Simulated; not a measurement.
# Quasiparticle gap of TeWS (2H monolayer), part 2 of 2

Wanted: the gap of TeWS (2H monolayer) with a many-body correction, and the time that it takes.

PBE, then G0W0 on it, plane waves, PAW. Known limits of the many-body steps: finite bands, screening cutoff and k mesh; no spin-orbit coupling in G0W0; screening cutoff under 40 eV in some runs.

So far. Step 3 (The PBE band structure): Over mesh and path the gap is 1.347 eV, from k = Γ to k = (0.200, 0.200, 0.000). The least direct gap found is 1.673 eV, at k = (0.333, 0.333, 0.000). On the 6×6×1 mesh alone the same run gives 1.370 eV, so that mesh misses an edge of PBE: 1.370 − 1.347 = +0.023 eV.

### Step 4. One-shot GW

G0W0 replaces the xc potential by a self-energy built once from the orbitals of the start. Levels are corrected in the window of bands that the input names, at points of the mesh.

This step: G0W0 on PBE, plane waves, PAW; PAW set soft_1.

Input file input.yaml:

```yaml
crystal:
  lattice:
    - [3.3292565399, 0.0, 0.0]
    - [-1.6646282699, 2.8832207392, 0.0]
    - [0.0, 0.0, 30.0]
  atoms:
    - { symbol: W, position: [0.3333333333, 0.6666666667, 0.5071854417] }
    - { symbol: S, position: [0.6666666667, 0.3333333333, 0.5567934964] }
    - { symbol: Te, position: [0.6666666667, 0.3333333333, 0.4432065036] }
  periodic: [true, true, false]
kpoints:
  mp_grid: { grid: [6, 6, 1] }
hamiltonian:
  xc: pbe
  pseudopotentials: { kind: paw, paw: { folder: soft_1 } }
scf:
  occupations: { method: fixed }
  convergence: { dr2_threshold: 1.0e-10 }
gw:
  n_empty_bands: 342
  ecut_chi: 65.0
  qp_bands: [v2, c2]
  qp_kpoints: band_edges
  screening: { model: contour_deformation }
```

Command:

```console
> dft run input.yaml --threads 4 --pin off --max-ram 17510MiB --backend cpu --events-out ev --progress --plain --runs-dir out
```

Numbers of over 12 decimals in the logs are rounded to 6 here.

Output:

```text
[...]
Crystal: 3 atoms, lattice volume = 287.969 Å³
Basis set: ecut = 420 eV, 5705 PW (Γ)
Bands: 22, of which v1, the nominal top of the filled ones, is band 18 counted from 1 (17 counted from 0)
Symmetry: 6 space group operations
[...]
k-points: 7 of 36 (time reversal used)
[...]
SCF iter   1: F=—  HF=-18269.649762 eV  |F-HF|=—  |Δ(HF+E_count)|=         —  Δρ=1.73e-2  dr2=3.63e0  ethr=3.10e-3  ⟨swp⟩=7.3  Hψ=923  notcnv=0  defer=14
[...]
SCF iter  14: F=-18269.138907 eV  HF=-18269.138907 eV  |F-HF|=3.64e-11  |Δ(HF+E_count)|=  3.64e-12  Δρ=3.06e-8  dr2=4.50e-12  ethr=1.00e-12  ⟨swp⟩=11.6  Hψ=912  notcnv=0
SCF 1 converged in 14 iterations: F = -18269.138907 eV  dr2 = 4.50e-12
[...]
G₀W₀ screening: q 1/7
[... further progress lines ...]
SCF converged after 14 iterations
Free energy (F): -18269.138907 eV
[...]
Internal energy: -18269.138907 eV  (E = F + TS)
E sigma→0 (E₀):  -18269.138907 eV
Fermi energy:    -5.040482 eV
[...]
--- Band table (eV; the first three rows and the last of 7) ---
  k-point 0: bands = [... 14 lower, -7.8087, -5.8756, -5.8756, -5.0405, -2.2732 (-2.2732°), -2.2732 (-2.2732°), -1.4334, -1.2295]
  k-point 1: bands = [... 14 lower, -7.7309, -6.6025, -6.1314, -5.3092, -2.9608, -2.3173, -2.2892, -1.3415]
  k-point 2: bands = [... 14 lower, -8.0009, -7.2185, -6.0938, -5.9093, -3.4127, -2.7988, -1.6508, -0.8979]
  k-point 6: bands = [... 14 lower, -8.6824, -8.5127, -7.2453, -5.2909, -3.6182, -2.5827, -1.6384, -0.3215]
  ° read free of the cell's end (the report's vacuum.weakly_bound_levels)
--- G₀W₀: contour deformation, 7 samples at zero and on the imaginary axis and 2 off it, 36 q-points, 342 empty bands' worth ---
  eigenvalues of the whole cell's RPA ε∞ on this k-mesh (on a slab, of 1 + 4πα/V) = 1.1844, 4.4841, 4.4841; static W/v taken at q = 0 is 0.432544
  gw.qp_kpoints: band_edges: 7 of 7 stored k-points solved, in 1 pass; an edge of the gap read off the rows below is read off those points alone
    ik  band        ε_KS         Σx   Σc(E_QP)       V_xc       Z   E_QP_lin       E_QP  E_QP is
     0    17     -5.8756   -19.7019     1.0630   -18.5785  0.7247    -5.9360    -5.9359  root
     0    18     -5.0405   -17.6690     0.8818   -16.6345  0.7239    -5.1938    -5.1932  root
     0    19     -2.2732   -13.7759    -3.8014   -18.2057  0.7160    -1.6300    -1.6448  root
     0    20     -2.2732   -13.7759    -3.8014   -18.2057  0.7160    -1.6300    -1.6448  root
     1    17     -6.1314   -19.2943     1.1939   -17.9965  0.7223    -6.2356    -6.2353  root
     1    18     -5.3092   -18.3375     1.1269   -17.0755  0.7200    -5.4448    -5.4443  root
     1    19     -2.9608   -12.4868    -3.4553   -16.4514  0.7367    -2.4424    -2.4515  root
     1    20     -2.3173   -13.2435    -3.9307   -17.7705  0.7243    -1.7076    -1.7211  root
     2    17     -6.0938   -18.1254     1.4773   -16.4745  0.7095    -6.2685    -6.2673  root
     2    18     -5.9093   -18.3847     1.2971   -16.9034  0.7327    -6.0945    -6.0935  root
     2    19     -3.4127   -13.1059    -3.5639   -17.1849  0.7314    -2.8893    -2.8977  root
     2    20     -2.7988   -14.9052    -3.7875   -19.2781  0.7167    -2.2002    -2.2134  root
     3    17     -5.9717   -17.6193     1.4599   -15.9285  0.7184    -6.2044    -6.2026  root
     3    18     -5.6878   -17.5728     1.3586   -15.9796  0.7409    -5.9239    -5.9224  root
     3    19     -2.8942   -12.5342    -3.8701   -16.8890  0.7242    -2.4000    -2.4095  root
     3    20     -2.7430   -16.3108    -4.1848   -21.1355  0.7058    -2.0860    -2.1030  root
     4    17     -6.7269   -17.6897     1.6388   -15.7704  0.7226    -7.0095    -7.0074  root
     4    18     -5.5021   -18.6900     1.2053   -17.3504  0.7222    -5.6370    -5.6365  root
     4    19     -3.6703   -13.1612    -3.2663   -16.9354  0.7366    -3.1552    -3.1625  root
     4    20     -2.7825   -14.0476    -3.9031   -18.5180  0.7193    -2.2026    -2.2152  root
     5    17     -7.0657   -18.1539     2.2090   -15.6282  0.7130    -7.3858    -7.3825  root
     5    18     -5.5197   -17.9435     0.9291   -16.8698  0.7252    -5.6648    -5.6643  root
     5    19     -3.3048   -13.7609    -3.5343   -17.8116  0.7266    -2.7797    -2.7885  root
     5    20     -2.5442   -15.6566    -4.2733   -20.5451  0.7028    -1.9104    -1.9291  root
     6    17     -7.2453   -18.8158     2.3294   -16.2028  0.7093    -7.5296    -7.5289  root
     6    18     -5.2909   -17.8059     0.5060   -17.1908  0.7274    -5.4002    -5.3999  root
     6    19     -3.6182   -15.2560    -3.5562   -19.3909  0.7210    -3.0293    -3.0394  root
     6    20     -2.5827   -13.0440    -3.7748   -17.3695  0.7269    -2.0205    -2.0319  root
```

Run time: 2.3 min. Hardware: 4 threads of Arm Neoverse V2, shared host; peak memory 2.9 GiB; 8.7 min of CPU time.

Numbers from this step:

```yaml
bands_summed: 360
plane_waves_in_the_screening_matrix: 339
q_points_in_the_mesh: 36
g0w0_gap_over_the_corrected_points: 2.031 eV
k_of_the_valence_top: 0, 0, 0
k_of_the_conduction_bottom: 0.1667, 0.1667, 0
starting_gap_on_the_mesh: 1.370 eV
z_at_the_valence_top: 0.7239
z_at_the_conduction_bottom: 0.7366
least_direct_g0w0_gap_over_the_corrected_points: 2.360 eV
```

Over all 7 irreducible mesh points the G0W0 gap is 2.031 eV, from k = Γ to k = (0.167, 0.167, 0.000). The PBE gap of this run on the mesh is 1.370 eV. The two states that bound the G0W0 gap lie that far apart at the start, so the correction of the gap is 2.031 − 1.370 = +0.661 eV.

Labels follow the order of the start: v1 is the top filled band, c1 the lowest empty one; levels that stay degenerate share a row, the window can cut a multiplet, doubted levels are not marked in this list, bands outside the window were not corrected, and the list may be a part of the corrected levels. The levels before and after the correction (eV, zero at the valence-band top of each column):

|  | conduction bottom | valence top |
| --- | --- | --- |
| Kohn-Sham | 1.37 | 0.00 |
| G0W0 | 2.03 | 0.00 |

|  | level | occupation | energy (eV) |
| --- | --- | --- | --- |
| Kohn-Sham | Γ v2 | 2 | -0.835 |
| Kohn-Sham | Γ v1 | 2 | 0.000 |
| Kohn-Sham | Γ c1-c2 | 0 | 2.767 |
| Kohn-Sham | (0.167 0.167 0) v2 | 2 | -1.686 |
| Kohn-Sham | (0.167 0.167 0) v1 | 2 | -0.462 |
| Kohn-Sham | (0.167 0.167 0) c1 | 0 | 1.370 |
| Kohn-Sham | (0.167 0.167 0) c2 | 0 | 2.258 |
| G0W0 | Γ v2 | 2 | -0.743 |
| G0W0 | Γ v1 | 2 | 0.000 |
| G0W0 | Γ c1-c2 | 0 | 3.548 |
| G0W0 | (0.167 0.167 0) v2 | 2 | -1.814 |
| G0W0 | (0.167 0.167 0) v1 | 2 | -0.443 |
| G0W0 | (0.167 0.167 0) c1 | 0 | 2.031 |
| G0W0 | (0.167 0.167 0) c2 | 0 | 2.978 |

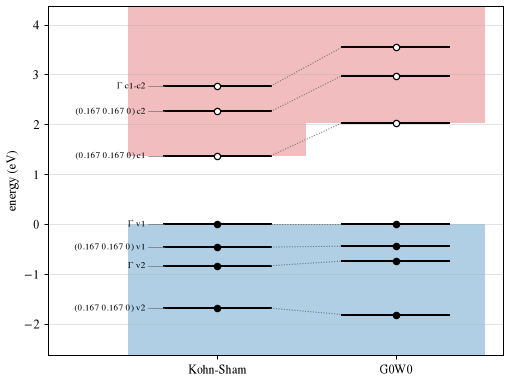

Levels before and after the correction. Shaded: valence and conduction bands. Filled marks are occupied levels, open marks empty ones.

The parts of the quasiparticle energy for the two states that bound the G0W0 gap, in eV on the run's own scale (QP = start + Σx + Σc − Vxc, with Σc at the quasiparticle energy):

| edge | k | band | start | Σx | Σc | Vxc | Z | QP |
| --- | --- | --- | --- | --- | --- | --- | --- | --- |
| valence top | Γ | 18 | −5.040 | −17.669 | 0.882 | −16.634 | 0.724 | −5.193 |
| conduction bottom | (0.167, 0.167, 0.000) | 19 | −3.670 | −13.161 | −3.266 | −16.935 | 0.737 | −3.163 |

### Step 5. Spin-orbit coupling in PBE

This run has two-component orbitals with spin-orbit coupling.

This step: DFT, PBE with spin-orbit coupling, plane waves, PAW; PAW set soft_1.

Input file input.yaml:

```yaml
crystal:
  lattice:
    - [3.3292565399, 0.0, 0.0]
    - [-1.6646282699, 2.8832207392, 0.0]
    - [0.0, 0.0, 30.0]
  atoms:
    - { symbol: W, position: [0.3333333333, 0.6666666667, 0.5071854417] }
    - { symbol: S, position: [0.6666666667, 0.3333333333, 0.5567934964] }
    - { symbol: Te, position: [0.6666666667, 0.3333333333, 0.4432065036] }
  periodic: [true, true, false]
kpoints:
  mp_grid: { grid: [6, 6, 1] }
  band_path:
    path:
      - [0.0, 0.0, 0.0]
      - [0.5, 0.0, 0.0]
      - [0.3333333333, 0.3333333333, 0.0]
      - [0.2, 0.2, 0.0]
    npoints: 1
hamiltonian:
  xc: pbe
  pseudopotentials: { kind: paw_fr, paw: { folder: soft_1 } }
scf:
  occupations: { method: fixed }
  n_extra_bands: 10
magnetization:
  noncollinear: true
  spin_orbit: true
output:
  eigenvalues: true
  forces: true
  stress: true
```

Output:

```text
[...]
non-collinear run that drives no moment, with spin-orbit: no starting moment large enough to seed its density (crystal.atoms[].spin), no starting occupations that ask for one, no magnetisation constraint and no magnetic field, so the semilocal B_xc is pinned to zero
Crystal: 3 atoms, lattice volume = 287.969 Å³
Basis set: ecut = 420 eV, 5705 PW (Γ), exchange–correlation on 48×48×432 points (8 copies of the dense FFT grid, shifted against one another)
Bands: 46, of which v1, the nominal top of the filled ones, is band 36 counted from 1 (35 counted from 0)
Symmetry: 6 space group operations + 6 with time reversal
[...]
k-points: 7 of 36 (time reversal used)
Projection manifold: j_resolved (fully-relativistic pseudo-atomic orbitals)
[...]
SCF iter   1: F=—  HF=-18296.990453 eV  |F-HF|=—  |Δ(HF+E_count)|=         —  Δρ=1.75e-2  dr2=3.55e0  dr2_m=0.00e0 (ungated)  ethr=3.10e-3  |M|=0.00e0 ∫|m|=0.00e0 μB  |m|>n=0.0e0 m-floor=0.0e0 τ_xc=0.0e0  β_m=0.30  ⟨swp⟩=7.9  Hψ=1879  notcnv=0  defer=39
[...]
spin=Noncollinear: Resta preconditioning applied to the charge; magnetization (m_x, m_y, m_z) channels mix plain (no charge-response kernel on spin).
SCF iter   2: F=—  HF=-18296.687611 eV  |F-HF|=—  |Δ(HF+E_count)|=   3.03e-1  Δρ=1.29e-2  dr2=1.88e0  dr2_m=0.00e0 (ungated)  ethr=3.10e-3  |M|=0.00e0 ∫|m|=0.00e0 μB  |m|>n=0.0e0 m-floor=0.0e0 τ_xc=0.0e0  β_m=0.27  ⟨swp⟩=5.6  Hψ=705  notcnv=0  defer=42
[...]
SCF iter  10: F=-18296.470991 eV  HF=-18296.470991 eV  |F-HF|=2.89e-8  |Δ(HF+E_count)|=   3.07e-7  Δρ=3.34e-6  dr2=5.36e-8  dr2_m=0.00e0 (ungated)  ethr=2.78e-10  |M|=0.00e0 ∫|m|=0.00e0 μB  |m|>n=0.0e0 m-floor=0.0e0 τ_xc=0.0e0  ⟨swp⟩=27.7  Hψ=3526  notcnv=0
SCF 1 converged in 10 iterations: F = -18296.470991 eV  dr2 = 5.36e-8
[...]
SCF converged after 10 iterations
Magnetization: |M| = 0.0000 μB,  M = (+0.0000, +0.0000, +0.0000) μB
Absolute magnetization: 0.0000 μB (∫|m|)
  site 0: m = (+0.0000, +0.0000, +0.0000) μB, |m| = 0.0000 μB  (R = 1.00 Å)
  site 1: m = (+0.0000, +0.0000, +0.0000) μB, |m| = 0.0000 μB  (R = 1.00 Å)
  site 2: m = (+0.0000, +0.0000, +0.0000) μB, |m| = 0.0000 μB  (R = 1.12 Å)
Free energy (F): -18296.470991 eV
[...]
Internal energy: -18296.470991 eV  (E = F + TS)
E sigma→0 (E₀):  -18296.470991 eV
Fermi energy:    -4.989793 eV
[...]
--- Forces (eV/Å), atoms counted from 1 ---
  atom   1  W     -0.00000000     0.00000000     0.03735895
  atom   2  S     -0.00000000     0.00000000     0.10937482
  atom   3  Te     0.00000000     0.00000000    -0.14673060
  max |Σ_I F_I| component: 3.17e-6 eV/Å
--- 2D stress c σ (N/m, compression-positive) ---
        1.864331       0.000000       0.000000
        0.000000       1.864331       0.000000
        0.000000       0.000000       0.000000
  P = ½ c Tr σ = 1.8643 N/m
--- Band table (eV; the first three rows and the last of 7) ---
  k-point 0: bands = [... 32 lower, -5.7610, -5.7610, -4.9898, -4.9898, -2.2922 (-2.2922°), -2.2922 (-2.2922°), -2.2431 (-2.2431°), -2.2431 (-2.2431°), ... 6 higher]
  k-point 1: bands = [... 32 lower, -6.1608, -6.0324, -5.3226, -5.2434, -3.0167, -2.9321, -2.4725, -2.3395, ... 6 higher]
  k-point 2: bands = [... 32 lower, -6.1606, -6.1012, -5.8612, -5.8065, -3.5396, -3.2490, -2.8107, -2.7821, ... 6 higher]
  k-point 6: bands = [... 32 lower, -7.2888, -7.2226, -5.4761, -5.0695, -3.6513, -3.6163, -2.5521, -2.5508, ... 6 higher]
  ° read free of the cell's end (the report's vacuum.weakly_bound_levels)
```

Elapsed: 13 s, on 4 threads; peak memory 1.3 GiB; 48 s of CPU time.

This step gave:

| Quantity | Value |
| --- | --- |
| gap | 1.228 eV |
| valence top at | Γ |
| conduction bottom at | k = (0.200, 0.200, 0.000) |
| least direct gap | 1.418 eV |
| cell height | 30 Å |
| thickness between outer atoms | 3.408 Å |
| ionisation potential (top face) | 5.708 eV |
| electron affinity (top face) | 4.481 eV |

Over mesh and listed points the gap is 1.228 eV, from k = Γ to k = (0.200, 0.200, 0.000). The least direct gap found is 1.418 eV, at k = (0.333, 0.333, 0.000). On the 6×6×1 mesh alone the same run gives 1.269 eV, so that mesh misses an edge of PBE+SOC: 1.269 − 1.228 = +0.041 eV. PBE+SOC against PBE: 1.228 − 1.347 = −0.119 eV, with the same mesh, set of files (read in its fully relativistic form for the spin-orbit run) and cutoff, and both edges at the same k points. The spin-orbit run sees mesh and listed points alone, so its gap is an upper bound: the coupling can move an edge off these points, the more so as this crystal has no centre of inversion, and the change over the zone, its sign included where it is small, is not known.

### Step 6. The runs together

Each gap is the least one over the points named; times are wall times on shared hosts, not benchmarks. A G0W0 time includes the run's own self-consistent start. Runs with listed points see these and the mesh alone, so an edge that moves elsewhere is missed. Rows marked * are further runs, not shown as steps, whose inputs differ from the G0W0 step on the same start in the columns given; solver thresholds can differ too.

| level | mesh | files, cutoff | bands summed, screening | points | gap (eV) | valence top | conduction bottom | least direct gap (eV) | time |
| --- | --- | --- | --- | --- | --- | --- | --- | --- | --- |
| PBE | 6×6×1 | soft_1 PAW, 420 eV | - | mesh and path | 1.347 | Γ | (0.200, 0.200, 0.000) | 1.673 | 4 s |
| PBE+SOC | 6×6×1 | soft_1 PAW, 420 eV | - | mesh and listed points | 1.228 | Γ | (0.200, 0.200, 0.000) | 1.418 | 13 s |
| G0W0@PBE* | 6×6×1 | soft_1 PAW, 420 eV | 159, 36 eV | all 7 irreducible mesh points | 2.038 | Γ | (0.167, 0.167, 0.000) | 2.380 | 33 s |
| G0W0@PBE | 6×6×1 | soft_1 PAW, 420 eV | 360, 65 eV | all 7 irreducible mesh points | 2.031 | Γ | (0.167, 0.167, 0.000) | 2.360 | 2.3 min |

### Step 7. Outcome

| Quantity | Value |
| --- | --- |
| PBE gap over mesh and path | 1.347 eV, from k = Γ to k = (0.200, 0.200, 0.000) |
| G0W0@PBE gap over all 7 irreducible mesh points | 2.031 eV, from k = Γ to k = (0.167, 0.167, 0.000) |
| PBE+SOC gap over mesh and listed points | 1.228 eV |
| GW settings | 6×6×1 mesh, 342 empty bands, screening to 65 eV, PAW set soft_1 files |
| known limits | finite bands, screening cutoff and k mesh; no spin-orbit coupling in G0W0; screening cutoff under 40 eV in some runs |

In words: Over all 7 irreducible mesh points the G0W0 gap is 2.031 eV, from k = Γ to k = (0.167, 0.167, 0.000). The PBE gap of this run on the mesh is 1.370 eV. The two states that bound the G0W0 gap lie that far apart at the start, so the correction of the gap is 2.031 − 1.370 = +0.661 eV. The valence state moves by −5.193 − (−5.040) = −0.153 eV and the conduction state by −3.163 − (−3.670) = +0.507 eV, on the run's own scale; with 159 bands the edge states move by +0.126 and +0.794 eV, so the split between the edges depends on the bands and cutoff. Over mesh and path, PBE puts the conduction bottom at k = (0.200, 0.200, 0.000), where no G0W0 correction was computed. The G0W0 gap over the whole zone is therefore not known from this run; at its settings it can only be equal to or under the 2.031 eV found, and no correction is carried over from another point. For the start itself the gap is 1.347 eV over mesh and path and 1.370 eV on the mesh of the G0W0 run. From 159 bands and 36 eV to 360 bands and 65 eV the gap moves by 2.031 − 2.038 = −0.007 eV; bands and screening cutoff rise together, so their parts are not told apart. Two runs can't test a law of convergence, so the limit is not known. PBE+SOC against PBE: 1.228 − 1.347 = −0.119 eV, with the same mesh, set of files (read in its fully relativistic form for the spin-orbit run) and cutoff, and both edges at the same k points. The spin-orbit run sees mesh and listed points alone, so its gap is an upper bound: the coupling can move an edge off these points, the more so as this crystal has no centre of inversion, and the change over the zone, its sign included where it is small, is not known. What spin-orbit coupling does to the G0W0 levels was not computed, so no sum with the G0W0 gap is formed. The G0W0 runs are scalar-relativistic. No pair of G0W0 runs that differ in the mesh alone is shown (6×6×1 is a supercell whose nearest images lie 20 Å apart), so the error from the mesh is not known here. G0W0 is shown with one set of atomic data (soft_1 PAW), so the error from the files is not known here. A screening cutoff under 40 eV is crude: G0W0@PBE with 159 bands at 36 eV.

[Paths, hosts, dates, memory and timing lines, banners, echoed tables and standing remarks are left out of the program output.]

[Logs are printed without paths, hosts, clocks, repeated set-up lines and the standing remarks that a program may print on its own settings, such as how far it seeks lower states.]

[Runs of the session that timed out or met a known fault of the program may be left out.]

[Cells called generated may have been cut or substituted from an entry of the Crystallography Open Database or the Materials Project.]

[Hosts, paths, dates, database ids (printed as entryN), source tags and the programs' standing remarks are cut or masked in the printed files.]
